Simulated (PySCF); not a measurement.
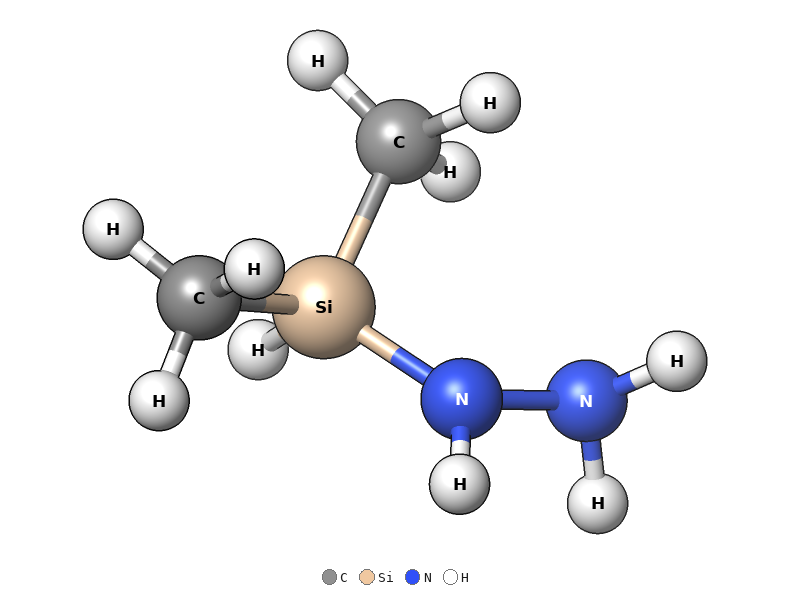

Geometry: a distorted geometry made from a computed GFN2-xTB structure, not a minimum. Properties computed with CAM-B3LYP/def2-SVPD, gas phase (PySCF 2.14.0). Excitations: vertical, linear response.

> What is the lowest vertical singlet excitation?

5.91 eV.

> Give the dipole moment at this level.

2.02 D.

> What is the HOMO energy (Kohn–Sham orbital)?

−8.21 eV.

> Give the LUMO energy (Kohn–Sham orbital) at this level.

1.15 eV.

The TDDFT CAM-B3LYP/def2-SVPD run behind this (15 atoms in its input) took 22 s on one thread (processor not recorded).
